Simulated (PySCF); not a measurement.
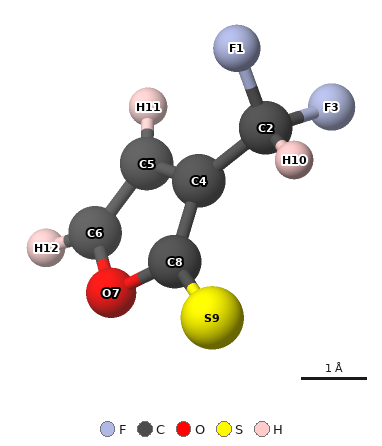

The structure as given in the input (ball-and-stick view, seen at a tilt; atoms are numbered from 1 in the order of the input).

# Excited-state calculation of C5H3F2OS (charge −1)

System: C5H3F2OS, charge −1, SMILES FC(F)c1ccoc1[S-].
Method: TDDFT PBE0/6-31G*, vertical, gas phase, core orbitals frozen in the response (PySCF 2.14.0).

The geometry comes from this level: GFN2-xTB. It belongs to a series of runs on one base structure; here: PBE0/6-31G*; 6 states; aux def2-universal-jkfit.

### Input
```
{"job": {"kind": "uv", "xc": "PBE0", "basis": "6-31G*", "nstates": 6, "ntriplets": 5, "tda": false, "scf": {"aux": "def2-universal-jkfit"}}, "charge": -1, "multiplicity": 1}
F     -2.207174    -0.580912     1.163020
C     -1.672364    -0.198778    -0.051621
F     -2.070713    -1.218771    -0.893213
C     -0.222368     0.001078    -0.017133
C      0.804485    -0.912404     0.334500
C      1.974092    -0.241205     0.203790
O      1.755329     1.039564    -0.208132
C      0.410795     1.199685    -0.347169
S     -0.249776     2.656197    -0.843584
H     -2.191465     0.716509    -0.369906
H      0.674755    -1.932387     0.642308
H      2.995602    -0.529262     0.361113
```

The first line tells a small driver script what to run in PySCF; the rest is the geometry in Å.

Machine: 1 CPU thread, shared host.

Launched with:
```bash
OMP_NUM_THREADS=1 python <driver script> task.json out
```

### What the program printed
```
final grid: 118320 points
cycle   1  E = -864.6650413688  dE =  1.662e+00  |g| = 8.488e-01  |ddm| = 3.846e+00
cycle   2  E = -864.5866965801  dE =  7.834e-02  |g| = 1.121e+00  |ddm| = 1.718e+00
cycle   3  E = -864.8098642101  dE = -2.232e-01  |g| = 1.243e-01  |ddm| = 9.506e-01
cycle   4  E = -864.8131142020  dE = -3.250e-03  |g| = 5.186e-02  |ddm| = 1.975e-01
cycle   5  E = -864.8136569901  dE = -5.428e-04  |g| = 2.189e-02  |ddm| = 6.797e-02
cycle   6  E = -864.8137717175  dE = -1.147e-04  |g| = 4.259e-03  |ddm| = 2.487e-02
cycle   7  E = -864.8137753641  dE = -3.647e-06  |g| = 1.599e-03  |ddm| = 5.816e-03
cycle   8  E = -864.8137759748  dE = -6.108e-07  |g| = 4.127e-04  |ddm| = 2.175e-03
cycle   9  E = -864.8137760139  dE = -3.903e-08  |g| = 9.560e-05  |ddm| = 5.014e-04
cycle  10  E = -864.8137760160  dE = -2.145e-09  |g| = 4.948e-05  |ddm| = 1.770e-04
cycle  11  E = -864.8137760166  dE = -6.039e-10  |g| = 1.163e-05  |ddm| = 6.034e-05
converged SCF energy = -864.8137760166

Static polarisability (au): isotropic 71.473, principal 36.494 76.069 101.855

Singlet excitations
state   eV       nm        f      main configurations
  1   4.7621    260.4   0.00001   H-1->L 0.92, H-1->L+1 0.08
  2   4.8176    257.4   0.22716   H->L 0.97
  3   5.2211    237.5   0.09834   H->L+1 0.97
  4   5.7036    217.4   0.00003   H-1->L+1 0.92, H-1->L 0.08
  5   6.4702    191.6   0.00111   H->L+2 0.95
  6   6.9966    177.2   0.00072   H->L+3 0.93

Triplet excitations (Tamm-Dancoff, eV): 3.3802 4.1070 4.5882 5.6756 5.8208
```

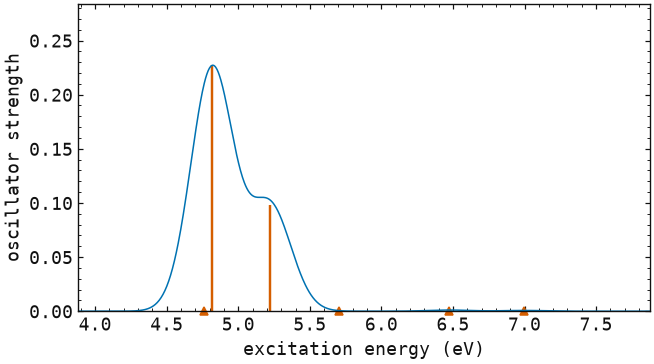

Computed excitations as sticks (degenerate states added up, dark ones marked on the axis), with a Gaussian envelope of 0.35 eV full width at half maximum, scaled to the tallest. Of the 6 states the lowest lies at 4.76 eV (f = 0.000); the strongest line is at 4.82 eV, or 257 nm (f = 0.227).

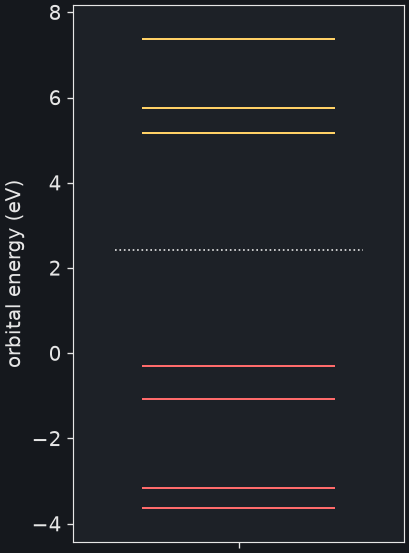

Orbital energies near the frontier; the dotted line parts filled from empty levels, and levels within 0.02 eV of each other stand side by side. Highest filled −0.31 eV, lowest empty 5.16 eV, 5.47 eV apart.

### Results in brief

```csv
quantity,value
outcome,converged
total energy,−864.813776 hartree
HOMO,−0.31 eV
LUMO,5.16 eV
mean polarisability,71.47 a.u.
lowest singlet excitation,4.76 eV
wall time,17 s
peak memory,0.68 GiB
```

### Notes

Settings chosen away from the usual ones: PBE0/6-31G*; 6 states; aux def2-universal-jkfit. The basis has no diffuse functions, and an anion's excited states can lie above the energy that detaches an electron; such roots aren't bound states.

Hardware used: one thread of Intel Xeon at 2.6 GHz. The machine was shared with other jobs.
